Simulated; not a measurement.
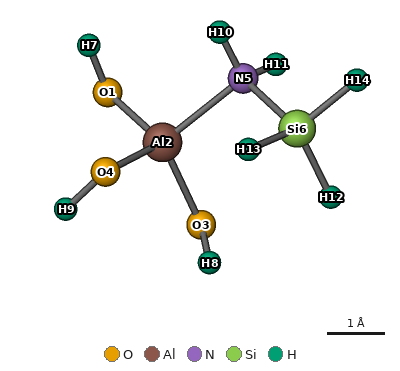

AlSiNH$_{8}$O$_{3}$ (coarse preliminary run), before the relaxation. A ball-and-stick model, seen at a tilt.

The start comes from a force field.

Level of theory: RKS PBE-D4/def2-SVP.

Input file:
```yaml
crystal:
  periodic: [false, false, false]
  atoms:
    - {symbol: O, position_ang: [-2.623700, 0.576000, 0.136700]}
    - {symbol: Al, position_ang: [-0.933200, 0.182000, 0.495100]}
    - {symbol: O, position_ang: [-0.924300, -1.315000, 1.537900]}
    - {symbol: O, position_ang: [-0.054900, 1.591500, 1.375900]}
    - {symbol: N, position_ang: [0.000900, -0.163800, -1.159900]}
    - {symbol: Si, position_ang: [1.710000, -0.532300, -0.791600]}
    - {symbol: H, position_ang: [-2.581600, 1.397600, -0.484900]}
    - {symbol: H, position_ang: [-0.014900, -1.218200, 2.066200]}
    - {symbol: H, position_ang: [-0.605100, 1.652400, 2.285900]}
    - {symbol: H, position_ang: [-0.033300, 0.688400, -1.733300]}
    - {symbol: H, position_ang: [-0.447400, -0.963400, -1.619900]}
    - {symbol: H, position_ang: [1.802100, -1.748000, 0.062700]}
    - {symbol: H, position_ang: [2.296600, 0.605500, -0.106300]}
    - {symbol: H, position_ang: [2.396000, -0.782100, -2.035700]}
basis:
  gaussian: {orbitals: def2-SVP}
hamiltonian: {xc: pbe, dispersion: d4}
relax: {f_tol: 0.03, max_steps: 200}
```

Launched with:
```bash
dft run in.yaml --threads 4 --pin off --events-out ev --progress --plain --max-ram 11315MiB
```

### Where does the relaxation end?

Over 31 accepted moves (36 points after the start) the energy falls by 1.454 eV. The largest force component goes from 3.6 to 0.02 eV/Å. The line search rejected the trial steps at points 19, 22, 25, 29, 33 of the run, counted from 0. The forces were under the threshold at step 20 (counted from 0), but the run went on from there. H7 moves most after the best rigid fit: 1.39 Å. Largest moves by element: H 1.39 Å, O 1.27 Å, N 0.56 Å, Si 0.43 Å, Al 0.28 Å. Among the contacts that change: O3–Si6 3.603 → 2.665 Å, Al2–O4 1.880 → 1.743 Å, O4–H9 1.065 → 0.969 Å, O3–H8 1.056 → 0.970 Å. Among the angles between lasting bonds that change: Al2–O4–H9 101.6° → 119.8°, O3–Al2–N5 109.9° → 92.9°, Al2–O3–H8 102.4° → 119.1°. Among other motions, groups turn about Al2–O3 by about 155°, Al2–N5 by about 70°, O1–Al2 by about 45°.

Final geometry:

```xyz
14

O    -2.4131   -0.2736    0.2062
Al   -0.8765    0.4315    0.6192
O     0.1696   -0.6616    1.5273
O    -0.7118    2.1426    0.9048
N     0.2660    0.3140   -1.0330
Si    1.5812   -0.9309   -0.7170
H    -3.1880    0.2994    0.1043
H    -0.2086   -1.4701    1.9075
H    -0.8142    2.4935    1.8023
H     0.6525    1.2550   -1.2054
H    -0.3000    0.0681   -1.8581
H     0.9657   -2.2754   -0.5109
H     2.5309   -0.4238    0.3125
H     2.3334   -0.9980   -2.0307
```

After the run, drawn alike:

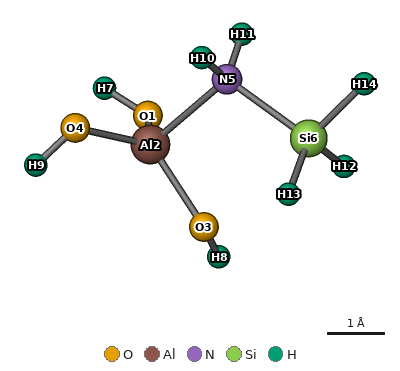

Timing: a run of the calculation behind this (14 atoms in its input) took 37 s (wall time) on 4 threads of Intel Xeon 6975P-C. The host was shared, and the program was a development build.
